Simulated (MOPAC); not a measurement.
**CH$_{4}$AlFS: frequency calculation (part 1 of 2)**

- system: CH$_{4}$AlFS, SMILES [CH3][Al]([F])[SH]
- method: PM6-DH+, closed shell, dispersion DH+ (MOPAC 23.2.5)

The geometry was optimised with PM6-DH+.

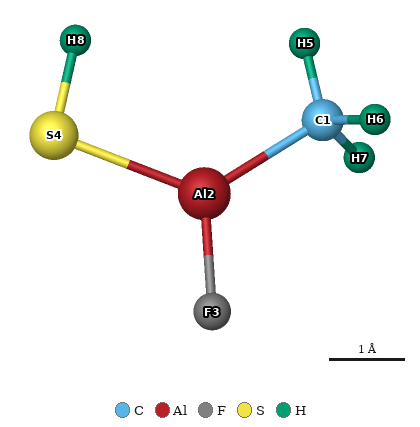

Figure 1. The input geometry (ball-and-stick view, seen at a tilt; atoms are numbered from 1 in the order of the input). Sticks mark near contacts. Bond lengths as drawn: Al–C 1.93 Å, Al–F 1.63 Å, Al–S 2.16 Å, C–H 1.09 Å and H–S 1.36 Å.

Input file (job.mop)
```
PM6-DH+ THERMO(298,398,100) FORCE SINGLET THREADS=1 AUX(PRECISION=6)


C -0.155367 1 1.149536 1 -0.028610 1
Al 0.700314 1 -0.577519 1 -0.059660 1
F 2.321408 1 -0.690446 1 -0.224868 1
S -0.285313 1 -2.488371 1 0.107956 1
H -1.238071 1 1.051659 1 0.057489 1
H 0.225534 1 1.726918 1 0.819577 1
H 0.088429 1 1.690754 1 -0.948155 1
H -1.559030 1 -2.023056 1 0.224096 1
```

Machine: 1 thread of Intel Xeon @ 2.50GHz (Skylake/Cascade Lake), 64 GiB of memory available, shared host.

Launched with:
```bash
mopac job.mop
```

Log
```
MOPAC v23.2.5
PM6-DH+ CALCULATION RESULTS

 *  PM6-DH+    - CORRECT DISPERSION AND HYDROGEN BOND TERMS USING PM6-DH+
 *  SINGLET    - SPIN STATE DEFINED AS A SINGLET
 *  FORCE      - FORCE CALCULATION SPECIFIED
 *  THREADS=1  - MULTI-THREADING NOT USED
 *  AUX        - OUTPUT AUXILIARY INFORMATION
 *  THERMO     - THERMODYNAMIC QUANTITIES TO BE CALCULATED
PM6-DH+ THERMO(298,398,100) FORCE SINGLET THREADS=1 AUX(PRECISION=6)

   ATOM   CHEMICAL          X               Y               Z
  NUMBER   SYMBOL      (ANGSTROMS)     (ANGSTROMS)     (ANGSTROMS)

     1       C         -0.15536700  *   1.14953600  *  -0.02861000  *
     2      Al          0.70031400  *  -0.57751900  *  -0.05966000  *
     3       F          2.32140800  *  -0.69044600  *  -0.22486800  *
     4       S         -0.28531300  *  -2.48837100  *   0.10795600  *
     5       H         -1.23807100  *   1.05165900  *   0.05748900  *
     6       H          0.22553400  *   1.72691800  *   0.81957700  *
     7       H          0.08842900  *   1.69075400  *  -0.94815500  *
     8       H         -1.55903000  *  -2.02305600  *   0.22409600  *

          CARTESIAN COORDINATES

    NO.       ATOM           X           Y           Z

     1         C         -0.1554      1.1495     -0.0286
     2        Al          0.7003     -0.5775     -0.0597
     3         F          2.3214     -0.6904     -0.2249
     4         S         -0.2853     -2.4884      0.1080
     5         H         -1.2381      1.0517      0.0575
     6         H          0.2255      1.7269      0.8196
     7         H          0.0884      1.6908     -0.9482
     8         H         -1.5590     -2.0231      0.2241

 "Third-Generation Hydrogen-Bonding Corrections for Semiempirical QM Methods and Force Fields"

           Empirical Formula: C H4 Al F S  =     8 atoms

      MOLECULAR POINT GROUP   :   Cs

 SINGLET STATE CALCULATION

      RHF CALCULATION, NO. OF DOUBLY OCCUPIED LEVELS = 12

          *********************************************
          *                                           *
          *                 WARNING                   *
          *                                           *
          *********************************************

          Dispersion parameters missing for Aluminum

          *********************************************
          *                                           *
          *              END OF WARNING               *
          *                                           *
          *********************************************

          HEAT OF FORMATION =    -128.933244 KCALS/MOLE

          CARTESIAN COORDINATE DERIVATIVES

   NUMBER  ATOM         X            Y            Z

     1       C     -0.000129     0.001472     0.002361
     2      Al      0.007595    -0.017091     0.007684
     3       F      0.000753    -0.007465    -0.007233
     4       S     -0.005973     0.029304     0.002551
     5       H     -0.001318    -0.002844    -0.004344
     6       H     -0.008617     0.011169     0.020237
     7       H      0.005909    -0.000724    -0.014255
     8       H      0.001792    -0.013822    -0.007000

 DIPOLE           X         Y         Z       TOTAL
 POINT-CHG.    -3.428    -1.144     0.000     3.614
 HYBRID         0.497    -0.078     0.001     0.503
 SUM           -2.931    -1.222     0.001     3.175

          GRADIENT NORM =   0.05045

          MOLECULAR WEIGHT =   94.08

          ROTATIONAL CONSTANTS IN CM(-1)

          A =    0.19686494   B =    0.09992199   C =    0.06711682

           PRINCIPAL MOMENTS OF INERTIA IN UNITS OF 10**(-40)*GRAM-CM**2

          A =      142.1927   B =      280.1461   C =      417.0751

          ORIENTATION OF MOLECULE IN FORCE CALCULATION

    NO.       ATOM         X         Y         Z

     1          C      -2.2104    0.3369   -0.0002
     2         Al      -0.2827    0.3369   -0.0002
     3          F       0.5407    1.7476   -0.0002
     4          S       0.9891   -1.4048    0.0003
     5          H      -2.6047   -0.6794   -0.0301
     6          H      -2.5723    0.8403    0.9018
     7          H      -2.5722    0.8927   -0.8709
     8          H       0.0049   -2.3449   -0.0007

    FIRST DERIVATIVES WILL BE USED IN THE CALCULATION OF SECOND DERIVATIVES

          ESTIMATED TIME TO COMPLETE CALCULATION =        0.56 SECONDS

    FOR POINT-GROUP Cs   THERE ARE   2 UNIQUE SYMMETRY FUNCTIONS.

 STEP:   1 TIME =     0.01 SECS, INTEGRAL =      0.01 TIME LEFT: 172799.98
 STEP:   2 TIME =     0.01 SECS, INTEGRAL =      0.02 TIME LEFT: 172799.97
 STEP:   3 TIME =     0.01 SECS, INTEGRAL =      0.03 TIME LEFT: 172799.96
 STEP:   4 TIME =     0.01 SECS, INTEGRAL =      0.04 TIME LEFT: 172799.95
 STEP:   5 TIME =     0.01 SECS, INTEGRAL =      0.04 TIME LEFT: 172799.95
 STEP:   6 TIME =     0.01 SECS, INTEGRAL =      0.05 TIME LEFT: 172799.93
 STEP:   7 TIME =     0.01 SECS, INTEGRAL =      0.06 TIME LEFT: 172799.93
 STEP:   8 TIME =     0.01 SECS, INTEGRAL =      0.07 TIME LEFT: 172799.91
 STEP:   9 TIME =     0.02 SECS, INTEGRAL =      0.09 TIME LEFT: 172799.90
 STEP:  10 TIME =     0.02 SECS, INTEGRAL =      0.11 TIME LEFT: 172799.88
 STEP:  11 TIME =     0.02 SECS, INTEGRAL =      0.12 TIME LEFT: 172799.87
 STEP:  12 TIME =     0.02 SECS, INTEGRAL =      0.14 TIME LEFT: 172799.85
 STEP:  13 TIME =     0.01 SECS, INTEGRAL =      0.14 TIME LEFT: 172799.84
 STEP:  14 TIME =     0.01 SECS, INTEGRAL =      0.15 TIME LEFT: 172799.84
 STEP:  15 TIME =     0.01 SECS, INTEGRAL =      0.16 TIME LEFT: 172799.83
 STEP:  16 TIME =     0.01 SECS, INTEGRAL =      0.17 TIME LEFT: 172799.82
 STEP:  17 TIME =     0.01 SECS, INTEGRAL =      0.18 TIME LEFT: 172799.81
 STEP:  18 TIME =     0.01 SECS, INTEGRAL =      0.19 TIME LEFT: 172799.80
 STEP:  19                       INTEGRAL =      0.19 TIME LEFT: 172799.80
 STEP:  20                       INTEGRAL =      0.19 TIME LEFT: 172799.80
 STEP:  21                       INTEGRAL =      0.19 TIME LEFT: 172799.80
 STEP:  22 TIME =     0.01 SECS, INTEGRAL =      0.20 TIME LEFT: 172799.79
 STEP:  23 TIME =     0.01 SECS, INTEGRAL =      0.21 TIME LEFT: 172799.78
 STEP:  24 TIME =     0.01 SECS, INTEGRAL =      0.22 TIME LEFT: 172799.77

(To convert to Hartree/Bohr^2, multiply by (10^(-21) x N x a0^2)/(4.184 x 627.51) =  0.0642)

           FORCE MATRIX IN MILLIDYNES/ANGSTROM

                  C  1      Al  2       F  3       S  4       H  5       H  6
 ------------------------------------------------------------------------------
     C    1  10.664209
    Al    2   3.592639  10.343868
     F    3   0.316676   5.835819   6.320743
     S    4   0.283221   3.256851   0.299410   5.857997
     H    5   3.594210   0.523728   0.054876   0.028137   4.286554
     H    6   3.566751   0.561804   0.035923   0.037118   0.442392   4.257939
     H    7   3.567344   0.561482   0.036103   0.037909   0.442577   0.446031
     H    8   0.031718   0.297831   0.061238   4.052201   0.010067   0.003841

                  H  7       H  8
 ------------------------------
     H    7   4.257939
     H    8   0.003795   4.130507

          HEAT OF FORMATION =    -128.933244 KCALS/MOLE

          ZERO POINT ENERGY      29.603 KCAL/MOL

           NORMAL COORDINATE ANALYSIS (Total motion = 1 Angstrom)

   Root No.       1         2         3         4         5         6         7         8

                 1 A'      1 A"      2 A'      2 A"      3 A"      3 A'      4 A'      4 A"

                 144.4     153.9     202.1     217.2     230.3     580.7     799.7     876.7

           1    0.0560   -0.0001   -0.0417   -0.0000    0.0000    0.1153   -0.0453   -0.0005
           2   -0.1061    0.0001   -0.1140   -0.0001    0.0000   -0.0119   -0.0068   -0.0004
           3    0.0001   -0.0032    0.0001   -0.0496    0.0228   -0.0001   -0.0001    0.0693
           4    0.0571   -0.0001   -0.0437   -0.0000    0.0000    0.0578    0.0062    0.0001
           5    0.0482   -0.0000    0.0435    0.0000   -0.0000   -0.0868   -0.0077   -0.0003
           6    0.0000    0.0066   -0.0001    0.0868   -0.0763    0.0000   -0.0000   -0.0232
           7   -0.0163    0.0000    0.1419   -0.0000    0.0000   -0.0411    0.0034    0.0001
           8    0.0877   -0.0001   -0.0690   -0.0000    0.0000   -0.0639   -0.0031    0.0004
           9   -0.0000    0.0123   -0.0000   -0.0363    0.0588    0.0001    0.0000    0.0032
          10   -0.0600    0.0001   -0.0273    0.0000   -0.0000   -0.0751    0.0308    0.0000
          11   -0.0408    0.0001    0.0608    0.0000   -0.0000    0.1086   -0.0076    0.0001
          12   -0.0000   -0.0090   -0.0000   -0.0375   -0.0028   -0.0000    0.0000    0.0027
          13    0.1475   -0.0002    0.0710    0.0000   -0.0000    0.0251   -0.1041   -0.0016
          14   -0.1422    0.0002   -0.1609   -0.0001    0.0001    0.0253    0.0224    0.0002
          15    0.0010    0.2972    0.0001   -0.1031    0.0818   -0.0001   -0.0001   -0.1307
          16    0.0095   -0.0219   -0.1033   -0.0976    0.0634    0.1701   -0.0258   -0.3662
          17   -0.1418    0.2646   -0.1583   -0.0076    0.0304    0.0220    0.0138   -0.0113
          18   -0.0011   -0.1670   -0.0021   -0.0886    0.0326    0.0064   -0.0052   -0.1055
          19    0.0095    0.0219   -0.1035    0.0975   -0.0634    0.1702   -0.0257    0.3663
          20   -0.1433   -0.2644   -0.1581    0.0074   -0.0303    0.0220    0.0138    0.0114
          21    0.0004   -0.1669    0.0026   -0.0886    0.0326   -0.0066    0.0051   -0.1054
          22   -0.1456    0.0002   -0.0046    0.0000   -0.0001   -0.1257   -0.5135    0.0006
          23    0.0471   -0.0001    0.0382    0.0001    0.0001    0.1463    0.5361   -0.0004
          24   -0.0001   -0.0445   -0.0001    0.4227    0.6026   -0.0001   -0.0001   -0.0081

   Root No.       9        10        11        12        13        14        15        16

                 5 A'      6 A'      7 A'      8 A'      5 A"      9 A'     10 A'      6 A"

                 878.3     930.5    1025.1    1244.2    1255.7    1304.4    2671.6    2693.5

           1    0.1190   -0.0486   -0.1045    0.0320    0.0000   -0.0764    0.0001   -0.0000
           2    0.0434    0.0573   -0.0308   -0.0515   -0.0001   -0.0139    0.0024   -0.0001
           3    0.0008    0.0004   -0.0002    0.0002   -0.0432   -0.0000    0.0000   -0.0561
           4   -0.0469    0.0388    0.1160   -0.0026   -0.0000    0.0057    0.0006   -0.0000
           5    0.0702   -0.0242    0.0982    0.0011   -0.0000    0.0012   -0.0013   -0.0000
           6   -0.0002    0.0000   -0.0000    0.0000   -0.0009    0.0000   -0.0000   -0.0008
           7   -0.0560   -0.0042   -0.0734   -0.0004   -0.0000   -0.0009   -0.0001   -0.0001
           8   -0.0919   -0.0011   -0.1268   -0.0004    0.0000   -0.0023    0.0001    0.0000
           9   -0.0001   -0.0002    0.0001   -0.0001    0.0000    0.0002   -0.0000   -0.0002
          10    0.0192   -0.0055   -0.0050   -0.0003    0.0000   -0.0002   -0.0208    0.0001
          11   -0.0182    0.0080    0.0018   -0.0002    0.0000    0.0003   -0.0194    0.0000
          12   -0.0000   -0.0001    0.0001    0.0000    0.0001   -0.0001    0.0000    0.0001
          13    0.3884    0.3035   -0.3527    0.0308    0.0000    0.3097   -0.0110    0.0000
          14   -0.0853   -0.0991    0.0970   -0.0272   -0.0000   -0.1474   -0.0256   -0.0001
          15   -0.0008    0.0004   -0.0002    0.0000    0.4277   -0.0000    0.0000   -0.0278
          16   -0.0047   -0.2567   -0.0285   -0.1629   -0.1327    0.2365    0.0038   -0.1684
          17   -0.0543   -0.0831    0.0327    0.3137   -0.2206    0.1564   -0.0026    0.2255
          18    0.0095   -0.0243   -0.0148   -0.2718    0.0525    0.0252   -0.0075    0.3603
          19    0.0013   -0.2567   -0.0284   -0.1631    0.1325    0.2366    0.0038    0.1683
          20   -0.0542   -0.0832    0.0327    0.3135    0.2207    0.1566   -0.0026   -0.2256
          21   -0.0107    0.0250    0.0144    0.2720    0.0526   -0.0251    0.0075    0.3605
          22   -0.0995    0.0028    0.0915    0.0017    0.0001   -0.0012    0.6515    0.0001
          23    0.1076   -0.0025   -0.0923   -0.0021   -0.0000    0.0004    0.6524   -0.0000
          24   -0.0000    0.0001    0.0000    0.0001    0.0025   -0.0002   -0.0000    0.0004

   Root No.      17        18

                11 A'     12 A'

                2712.8    2786.7

           1    0.0015   -0.0228
           2   -0.0475   -0.0048
           3    0.0001    0.0001
           4    0.0004   -0.0024
           5   -0.0007   -0.0002
           6    0.0000   -0.0001
           7    0.0001    0.0001
           8    0.0000    0.0002
           9   -0.0000   -0.0005
          10   -0.0006    0.0001
          11   -0.0004   -0.0002
          12   -0.0001    0.0002
          13    0.1620    0.1339
          14    0.3759    0.3479
          15    0.0001    0.0004
          16   -0.0946    0.0962
          17    0.1034   -0.1426
          18    0.2211   -0.2424
          19   -0.0947    0.0960
          20    0.1033   -0.1429
          21   -0.2208    0.2425
          22    0.0129    0.0042
          23    0.0128    0.0040
          24   -0.0000    0.0005

           MASS-WEIGHTED COORDINATE ANALYSIS (NORMAL COORDINATES)

   Root No.       1         2         3         4         5         6         7         8

                 1 A'      1 A"      2 A'      2 A"      3 A"      3 A'      4 A'      4 A"

                 144.4     153.9     202.1     217.2     230.3     580.7     799.7     876.7

           1    0.2239   -0.0004   -0.1446   -0.0001    0.0000    0.3615   -0.1978   -0.0027
           2   -0.4243    0.0006   -0.3951   -0.0004    0.0002   -0.0374   -0.0296   -0.0020
           3    0.0004   -0.0207    0.0005   -0.2363    0.1006   -0.0002   -0.0002    0.3881
           4    0.3423   -0.0007   -0.2270   -0.0001    0.0001    0.2718    0.0403    0.0012
           5    0.2888   -0.0004    0.2262    0.0001   -0.0001   -0.4080   -0.0502   -0.0024
           6    0.0001    0.0628   -0.0003    0.6202   -0.5055    0.0000   -0.0000   -0.1951
           7   -0.0820    0.0003    0.6186   -0.0000    0.0001   -0.1620    0.0186    0.0006
           8    0.4414   -0.0008   -0.3009   -0.0000    0.0000   -0.2518   -0.0168    0.0029
           9   -0.0001    0.0985   -0.0001   -0.2176    0.3273    0.0002    0.0001    0.0227
          10   -0.3923    0.0007   -0.1545    0.0002   -0.0001   -0.3846    0.2199    0.0003
          11   -0.2669    0.0006    0.3442    0.0002   -0.0001    0.5564   -0.0544    0.0013
          12   -0.0003   -0.0942   -0.0001   -0.2916   -0.0201   -0.0000    0.0002    0.0245
          13    0.1710   -0.0003    0.0713    0.0000   -0.0000    0.0228   -0.1318   -0.0026
          14   -0.1648    0.0003   -0.1616   -0.0001    0.0001    0.0230    0.0283    0.0003
          15    0.0011    0.5484    0.0001   -0.1423    0.1048   -0.0001   -0.0001   -0.2121
          16    0.0110   -0.0405   -0.1037   -0.1347    0.0812    0.1545   -0.0326   -0.5940
          17   -0.1643    0.4883   -0.1589   -0.0105    0.0390    0.0199    0.0174   -0.0183
          18   -0.0013   -0.3082   -0.0021   -0.1223    0.0418    0.0058   -0.0066   -0.1712
          19    0.0111    0.0404   -0.1040    0.1347   -0.0812    0.1546   -0.0325    0.5942
          20   -0.1661   -0.4879   -0.1587    0.0102   -0.0388    0.0200    0.0174    0.0184
          21    0.0005   -0.3080    0.0026   -0.1223    0.0418   -0.0060    0.0064   -0.1710
          22   -0.1688    0.0003   -0.0046    0.0000   -0.0001   -0.1142   -0.6500    0.0010
          23    0.0546   -0.0001    0.0383    0.0001    0.0001    0.1329    0.6785   -0.0007
          24   -0.0001   -0.0822   -0.0001    0.5835    0.7721   -0.0001   -0.0001   -0.0131

   Root No.       9        10        11        12        13        14        15        16

                 5 A'      6 A'      7 A'      8 A'      5 A"      9 A'     10 A'      6 A"

                 878.3     930.5    1025.1    1244.2    1255.7    1304.4    2671.6    2693.5
```

Timing: the MOPAC run behind this (8 atoms in its input) took 0.3 s (wall time) on one thread of Intel Xeon Platinum 8259CL (Skylake/Cascade Lake). The machine was shared with other jobs, which can slow a run.
